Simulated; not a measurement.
# Run report: MgTl₂Se₂, geometry relaxation (part 1 of 2)

System: MgTl₂Se₂ (I4/mmm, 5 atoms in the cell).
Method: DFT, r2SCAN+rVV10, plane waves, PAW, no spin polarisation.

The structure was built on a prototype by a generator; it need not be a known phase. The geometry comes from this level: PBEsol. Figures and captions count atoms from 1; the log counts them from 0 in places.

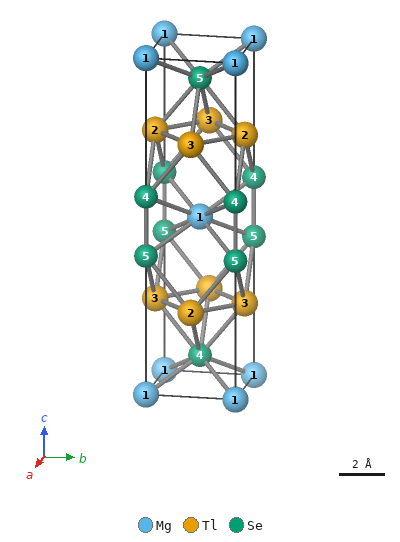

*The structure as given in the input (ball-and-stick view of the cell 2 times as large as that of the calculation, set on its symmetry axes, seen slightly off an axis; atoms are numbered from 1 in the order of the input). An atom can appear more than once, as a periodic image.*

Near neighbours in the periodic cell (some may lie outside the picture): Mg has 8 Se at 3.22 Å; Tl has 4 Se at 3.27 Å and 4 Tl at 2.90 Å; Se has 4 Mg at 3.22 Å, 1 Se at 2.77 Å and 4 Tl at 3.27 Å.

## The input
```yaml
crystal:
  lattice:
    - [-2.0534362746, 2.0534362746, 7.8663013626]
    - [2.0534362746, -2.0534362746, 7.8663013626]
    - [2.0534362746, 2.0534362746, -7.8663013626]
  atoms:
    - { symbol: Mg, position: [0.0, 0.0, 0.0] }
    - { symbol: Tl, position: [0.75, 0.25, 0.5] }
    - { symbol: Tl, position: [0.25, 0.75, 0.5] }
    - { symbol: Se, position: [0.5880521224, 0.5880521224, 0.0] }
    - { symbol: Se, position: [0.4119478776, 0.4119478776, 0.0] }
kpoints:
  mp_grid: { grid: [8, 8, 8] }
hamiltonian:
  xc: r2scan
  dispersion: rvv10
scf:
  occupations: { method: fermi_dirac, width: 0.03 }
relax:
  f_tol: 0.01
  cell: {}
  max_steps: 120
```

Hardware: 2 threads of Intel Xeon (Sapphire Rapids), 32 GiB of memory available, shared host.

Run as:
```bash
dft run input.yaml --threads 2 --pin off --max-ram 2211MiB --backend cpu --events-out ev --progress --plain --runs-dir out
```

## What the program printed
```
basis.fft_grid_basis auto: the FFT boxes are laid along the combinations [[1, 0, 1], [0, 1, 1], [0, 0, 1]] of the cell's own vectors, 4.107, 4.107 and 8.385 Å long. The dense box has 36×36×72 points. Along the cell's own vectors, as sized, it would have 72×72×72, 4.00 times as many. Of the 16 symmetry operations that the crystal satisfies within crystal.symmetry.tolerance (time reversal apart; of a slab, those that keep its plane) the dense box along the cell's own vectors carries 16, and the one as laid loses 12 of those. basis.fft_grid_basis: typed keeps the cell's own vectors: state it where this run's energies or levels are differenced outside the engine with another run's, or held beside a run that keeps those vectors.
Engine: dft, x86_64-unknown-linux-gnu
Pseudopotentials: kind: paw
Pseudopotential: Mg, paw, valence charge 10, recommended cutoff 500 eV (meta_gga), Mg.paw
Pseudopotential: Tl, paw, valence charge 13, recommended cutoff 500 eV (meta_gga), Tl.paw
Pseudopotential: Se, paw, valence charge 16, recommended cutoff 500 eV (meta_gga), Se.paw
Functional definition: r2SCAN+rVV10
  parameter k0 = 0.174
  parameter k1 = 0.065
  parameter a1 = 4.9479
  exchange = r2scan_x(k0 = k0, k1 = k1, a1 = a1)
  correlation = r2scan_c + rvv10(11.95, 0.0093)
Crystal: 5 atoms, lattice volume = 132.676 Å³
Basis set: ecut = 500 eV, 3373 PW (Γ), FFT grids on a1+a3, a2+a3, a3, exchange–correlation on 144×144×288 points (64 copies of the dense FFT grid, shifted against one another)
Bands: 41, of which v1, the nominal top of the filled ones, is band 34 counted from 1 (33 counted from 0)
Symmetry: 16 space group operations
Space group: I4/mmm (ITA 139), of the structure as read, at distance tolerance 5.1e-5 Å
k-points: 59 of 512
Non-local potential: Mg, projectors of the file, l = 0: 3, l = 1: 2, l = 2: 1
Non-local potential: Tl, projectors of the file, l = 0: 2, l = 1: 2, l = 2: 2, l = 3: 1
Non-local potential: Se, projectors of the file, l = 0: 2, l = 1: 2, l = 2: 3, l = 3: 1
PAW form: soft (Blöchl's): semilocal exchange-correlation on the pseudo side does not see the compensation charge
rVV10 density: all electrons in the spheres
PAW frozen core: Mg, regenerated for the run's functional (the file was generated under x = pbe(κ = 0.804, μ = 0.2195149727645171), c = pbe(β = 0.06672455060314922))
PAW frozen core: Tl, regenerated for the run's functional (the file was generated under x = pbe(κ = 0.804, μ = 0.2195149727645171), c = pbe(β = 0.06672455060314922))
PAW frozen core: Se, regenerated for the run's functional (the file was generated under x = pbe(κ = 0.804, μ = 0.2195149727645171), c = pbe(β = 0.06672455060314922))
PAW one-centre angular grid: Mg, 302 points (default); XC on 224 Gauss nodes
PAW one-centre angular grid: Tl, 590 points (default); XC on 160 Gauss nodes
PAW one-centre angular grid: Se, 590 points (default); XC on 160 Gauss nodes
Initial density: superposition of atomic densities (neutral atoms: chi_scale 0, normalization atom), corrected by the library's trained network
Initial wavefunctions: pseudopotential atomic-orbital guess
Functional: x = r2scan, c = r2scan + rvv10(b = 11.95, C = 0.0093); τ floored in thin density (d = 2e-4 eV/Å³)
SCF iter   1: F=—  HF=-35791.169103 eV  |F-HF|=—  |Δ(HF+E_count)|=         —  Δρ=7.76e-3  dr2=1.50e-1  dr2_τ=1.85e-2  ethr=1.77e-3  ⟨swp⟩=6.8  Hψ=8979  notcnv=0  defer=1
preconditioner: auto → LDOS  [metal: Δε(μ)=0.004 eV  Ē_g=12.361 eV  σ=0.030 eV  W_gap=0.03  n_scr=34 (ndim 8)  ℏωp=20.4 eV  f_vac=0.013  D(μ)=2.00/eV (n_scr^D=12)  β→1.0]
SCF iter   2: F=—  HF=-35791.180365 eV  |F-HF|=—  |Δ(HF+E_count)|=   1.13e-2  Δρ=5.11e-3  dr2=3.37e-2  dr2_τ=4.54e-3  ethr=2.21e-4  ⟨swp⟩=3.0  Hψ=5437  notcnv=0  defer=82
SCF iter   3: F=—  HF=-35791.168173 eV  |F-HF|=—  |Δ(HF+E_count)|=   1.22e-2  Δρ=1.01e-3  dr2=3.06e-3  dr2_τ=9.96e-5  ethr=4.96e-5  ⟨swp⟩=2.3  Hψ=4635  notcnv=0  defer=82
SCF iter   4: F=—  HF=-35791.167790 eV  |F-HF|=—  |Δ(HF+E_count)|=   3.83e-4  Δρ=2.77e-4  dr2=8.92e-5  dr2_τ=1.13e-5  ethr=4.50e-6  ⟨swp⟩=2.0  Hψ=4601  notcnv=0  defer=82
SCF iter   5: F=—  HF=-35791.167727 eV  |F-HF|=—  |Δ(HF+E_count)|=   6.26e-5  Δρ=5.76e-5  dr2=4.39e-6  dr2_τ=5.62e-7  ethr=1.31e-7  ⟨swp⟩=2.0  Hψ=4387  notcnv=0  defer=82
SCF iter   6: F=—  HF=-35791.167730 eV  |F-HF|=—  |Δ(HF+E_count)|=   3.00e-6  Δρ=1.51e-5  dr2=3.27e-7  dr2_τ=2.85e-8  ethr=6.46e-9  ⟨swp⟩=2.0  Hψ=4293  notcnv=0  defer=82
SCF iter   7: F=-35791.167731 eV  HF=-35791.167731 eV  |F-HF|=3.24e-8  |Δ(HF+E_count)|=   3.25e-7  Δρ=4.02e-6  dr2=2.14e-8  dr2_τ=5.45e-10  ethr=1.47e-10  ⟨swp⟩=4.0  Hψ=8692  notcnv=0
SCF 1 converged in 7 iterations: F = -35791.167731 eV  dr2 = 2.14e-8
  greatest PAW one-centre occupation: 1.000 electrons in one spin orbital (limit 2), on the Mg atom at site 0 (counted from 0), in its partial waves of l = 0
relax step   1: F+E_penalty+E_count = -35791.16773082 eV  Δ(F+E_penalty+E_count) = +0.000e0 eV  max|allowed force component| = 7.826e-2 eV/Å  Δτ_max = 0.0000 Å  P = +0.772 GPa  Ω = 132.676 Å³  (7 SCF iters, dr2 threshold 1.00e-7 eV, accepted)
Crystal: 5 atoms, lattice volume = 135.802 Å³
Basis set: ecut = 500 eV, 3453 PW (Γ), FFT grids on a1+a3, a2+a3, a3, exchange–correlation on 144×144×288 points (64 copies of the dense FFT grid, shifted against one another)
rVV10 density: all electrons in the spheres
Initial density: handed on by an earlier stage of this run
Initial wavefunctions: those handed on with the density
iter 1 solved again at ethr=7.91e-5 eV; its pass at ethr=3.10e-3 eV (dr2=5.38e-2 eV) is discarded
SCF iter   1: F=—  HF=-35791.132770 eV  |F-HF|=—  |Δ(HF+E_count)|=         —  Δρ=2.81e-3  dr2=5.37e-2  dr2_τ=3.02e-2  ethr=7.91e-5  ⟨swp⟩=2.0  Hψ=11557  notcnv=0
preconditioner: auto → LDOS  [metal: Δε(μ)=0.029 eV  Ē_g=12.113 eV  σ=0.030 eV  W_gap=0.24  n_scr=34 (ndim 8)  ℏωp=20.2 eV  f_vac=0.024  D(μ)=1.13/eV (n_scr^D=2)  β→1.0]
SCF iter   2: F=—  HF=-35791.202231 eV  |F-HF|=—  |Δ(HF+E_count)|=   6.95e-2  Δρ=2.06e-3  dr2=3.55e-2  dr2_τ=7.01e-4  ethr=7.90e-5  ⟨swp⟩=3.1  Hψ=4352  notcnv=0
SCF iter   3: F=—  HF=-35791.196024 eV  |F-HF|=—  |Δ(HF+E_count)|=   6.21e-3  Δρ=3.94e-4  dr2=2.68e-4  dr2_τ=6.54e-6  ethr=5.21e-5  ⟨swp⟩=2.3  Hψ=3474  notcnv=0  defer=68
SCF iter   4: F=—  HF=-35791.195984 eV  |F-HF|=—  |Δ(HF+E_count)|=   4.05e-5  Δρ=1.17e-4  dr2=2.28e-5  dr2_τ=6.61e-7  ethr=3.94e-7  ⟨swp⟩=2.0  Hψ=4323  notcnv=0  defer=68
SCF iter   5: F=—  HF=-35791.195995 eV  |F-HF|=—  |Δ(HF+E_count)|=   1.10e-5  Δρ=2.65e-5  dr2=1.06e-6  dr2_τ=4.55e-8  ethr=3.35e-8  ⟨swp⟩=2.0  Hψ=4297  notcnv=0  defer=68
SCF iter   6: F=-35791.195995 eV  HF=-35791.195995 eV  |F-HF|=3.54e-8  |Δ(HF+E_count)|=   2.64e-7  Δρ=8.02e-6  dr2=9.13e-8  dr2_τ=6.44e-9  ethr=7.35e-10  ⟨swp⟩=4.0  Hψ=8693  notcnv=0
SCF 2 converged in 6 iterations: F = -35791.195995 eV  dr2 = 9.13e-8
relax step   2: F+E_penalty+E_count = -35791.19599469 eV  Δ(F+E_penalty+E_count) = -2.826e-2 eV  max|allowed force component| = 8.494e-2 eV/Å  Δτ_max = 0.0116 Å  P = -0.423 GPa  Ω = 135.802 Å³  energy of the carried Pulay correction = -1.387e-4 eV  (6 SCF iters, dr2 threshold 5.00e-7 eV, accepted)
Crystal: 5 atoms, lattice volume = 134.404 Å³
Basis set: ecut = 500 eV, 3421 PW (Γ), FFT grids on a1+a3, a2+a3, a3, exchange–correlation on 144×144×288 points (64 copies of the dense FFT grid, shifted against one another)
rVV10 density: all electrons in the spheres
iter 1 solved again at ethr=1.91e-6 eV; its pass at ethr=3.10e-3 eV (dr2=1.30e-3 eV) is discarded
SCF iter   1: F=—  HF=-35791.193181 eV  |F-HF|=—  |Δ(HF+E_count)|=         —  Δρ=8.07e-4  dr2=1.25e-3  dr2_τ=2.57e-3  ethr=1.91e-6  ⟨swp⟩=2.0  Hψ=11354  notcnv=0
preconditioner: auto → LDOS  [metal: Δε(μ)=0.021 eV  Ē_g=12.213 eV  σ=0.030 eV  W_gap=0.18  n_scr=34 (ndim 8)  ℏωp=20.3 eV  f_vac=0.021  D(μ)=1.21/eV (n_scr^D=2)  β→1.0]
SCF iter   2: F=—  HF=-35791.199399 eV  |F-HF|=—  |Δ(HF+E_count)|=   6.22e-3  Δρ=5.26e-4  dr2=7.46e-4  dr2_τ=2.01e-5  ethr=1.84e-6  ⟨swp⟩=2.0  Hψ=4779  notcnv=0
SCF iter   3: F=—  HF=-35791.199166 eV  |F-HF|=—  |Δ(HF+E_count)|=   2.33e-4  Δρ=1.03e-4  dr2=4.11e-5  dr2_τ=2.63e-7  ethr=1.10e-6  ⟨swp⟩=2.0  Hψ=2989  notcnv=0
SCF iter   4: F=—  HF=-35791.199133 eV  |F-HF|=—  |Δ(HF+E_count)|=   3.30e-5  Δρ=4.52e-5  dr2=4.87e-6  dr2_τ=6.04e-8  ethr=6.05e-8  ⟨swp⟩=2.1  Hψ=4347  notcnv=0
SCF iter   5: F=-35791.199132 eV  HF=-35791.199132 eV  |F-HF|=1.36e-7  |Δ(HF+E_count)|=   5.73e-7  Δρ=6.56e-6  dr2=1.69e-7  dr2_τ=4.32e-9  ethr=7.35e-10  ⟨swp⟩=3.0  Hψ=10218  notcnv=0
SCF 3 converged in 5 iterations: F = -35791.199132 eV  dr2 = 1.69e-7
relax step   3: F+E_penalty+E_count = -35791.19913227 eV  Δ(F+E_penalty+E_count) = -3.138e-3 eV  max|allowed force component| = 2.126e-2 eV/Å  Δτ_max = 0.0116 Å  P = +0.036 GPa  Ω = 134.404 Å³  energy of the carried Pulay correction = -7.707e-5 eV  (5 SCF iters, dr2 threshold 5.00e-7 eV, accepted)
Crystal: 5 atoms, lattice volume = 134.452 Å³
rVV10 density: all electrons in the spheres
iter 1 solved again at ethr=1.89e-7 eV; its pass at ethr=3.10e-3 eV (dr2=1.29e-4 eV) is discarded
SCF iter   1: F=—  HF=-35791.199198 eV  |F-HF|=—  |Δ(HF+E_count)|=         —  Δρ=2.22e-4  dr2=1.36e-4  dr2_τ=7.84e-5  ethr=1.89e-7  ⟨swp⟩=2.0  Hψ=10993  notcnv=0
preconditioner: auto → LDOS  [metal: Δε(μ)=0.026 eV  Ē_g=12.201 eV  σ=0.030 eV  W_gap=0.21  n_scr=34 (ndim 8)  ℏωp=20.3 eV  f_vac=0.021  D(μ)=1.14/eV (n_scr^D=2)  β→1.0]
SCF iter   2: F=—  HF=-35791.199320 eV  |F-HF|=—  |Δ(HF+E_count)|=   1.22e-4  Δρ=1.55e-4  dr2=1.10e-4  dr2_τ=1.06e-6  ethr=1.89e-7  ⟨swp⟩=2.0  Hψ=4397  notcnv=0
SCF iter   3: F=—  HF=-35791.199299 eV  |F-HF|=—  |Δ(HF+E_count)|=   2.04e-5  Δρ=1.97e-5  dr2=4.73e-7  dr2_τ=2.54e-8  ethr=1.61e-7  ⟨swp⟩=2.0  Hψ=2806  notcnv=0
SCF iter   4: F=—  HF=-35791.199265 eV  |F-HF|=—  |Δ(HF+E_count)|=   3.39e-5  Δρ=6.25e-6  dr2=3.16e-8  dr2_τ=2.02e-9  ethr=4.15e-11  ⟨swp⟩=5.0  Hψ=9803  notcnv=0
SCF iter   5: F=-35791.199266 eV  HF=-35791.199266 eV  |F-HF|=1.90e-9  |Δ(HF+E_count)|=   5.36e-8  Δρ=1.21e-6  dr2=3.09e-9  dr2_τ=1.55e-10  ethr=4.15e-11  ⟨swp⟩=4.0  Hψ=7862  notcnv=0
SCF 4 converged in 5 iterations: F = -35791.199266 eV  dr2 = 3.09e-9
relax step   4: F+E_penalty+E_count = -35791.19926551 eV  Δ(F+E_penalty+E_count) = -1.332e-4 eV  max|allowed force component| = 6.622e-3 eV/Å  Δτ_max = 0.0029 Å  P = +0.020 GPa  Ω = 134.452 Å³  energy of the carried Pulay correction = -7.923e-5 eV  (5 SCF iters, dr2 threshold 2.82e-8 eV, accepted)
rVV10 density: all electrons in the spheres
Initial wavefunctions: pseudopotential atomic-orbital guess (no wavefunctions were taken with the density)
iter 1 solved again at ethr=4.22e-8 eV; its pass at ethr=3.10e-3 eV (dr2=2.87e-5 eV) is discarded
SCF iter   1: F=—  HF=-35791.199371 eV  |F-HF|=—  |Δ(HF+E_count)|=         —  Δρ=4.34e-5  dr2=6.67e-8  dr2_τ=2.20e-7  ethr=4.22e-8  ⟨swp⟩=3.2  Hψ=15235  notcnv=0
preconditioner: auto → LDOS  [metal: Δε(μ)=0.025 eV  Ē_g=12.202 eV  σ=0.030 eV  W_gap=0.20  n_scr=34 (ndim 8)  ℏωp=20.3 eV  f_vac=0.021  D(μ)=1.16/eV (n_scr^D=2)  β→1.0]
SCF iter   2: F=—  HF=-35791.199368 eV  |F-HF|=—  |Δ(HF+E_count)|=   2.85e-6  Δρ=2.19e-6  dr2=4.09e-9  dr2_τ=2.12e-10  ethr=9.80e-11  ⟨swp⟩=2.2  Hψ=4453  notcnv=0
SCF iter   3: F=—  HF=-35791.199368 eV  |F-HF|=—  |Δ(HF+E_count)|=   7.14e-9  Δρ=6.47e-7  dr2=6.46e-10  dr2_τ=4.73e-11  ethr=6.01e-12  ⟨swp⟩=2.0  Hψ=4372  notcnv=0
SCF iter   4: F=—  HF=-35791.199368 eV  |F-HF|=—  |Δ(HF+E_count)|=   1.45e-9  Δρ=2.18e-7  dr2=6.51e-11  dr2_τ=1.24e-11  ethr=1.00e-12  ⟨swp⟩=2.0  Hψ=4377  notcnv=0
SCF iter   5: F=-35791.199368 eV  HF=-35791.199368 eV  |F-HF|=0.00e0  |Δ(HF+E_count)|=  5.09e-11  Δρ=5.83e-8  dr2=2.87e-12  dr2_τ=2.50e-13  ethr=1.00e-12  ⟨swp⟩=4.0  Hψ=8208  notcnv=0
SCF 5 converged in 5 iterations: F = -35791.199368 eV  dr2 = 2.87e-12
relax step   5: F+E_penalty+E_count = -35791.19936847 eV  Δ(F+E_penalty+E_count) = -1.030e-4 eV  max|allowed force component| = 6.589e-3 eV/Å  Δτ_max = 0.0000 Å  P = +0.020 GPa  Ω = 134.452 Å³  stress off target by 2.60e-2 GPa  SCF on the basis re-selected at this cell (its energy is not comparable with the rows above)  (5 SCF iters)
```

The r2SCAN+rVV10 relaxation behind this (5 atoms in its input) needed 78 s on 2 threads of Intel Xeon Platinum 8488C (Sapphire Rapids). The machine was shared with other jobs. The program was a development build.
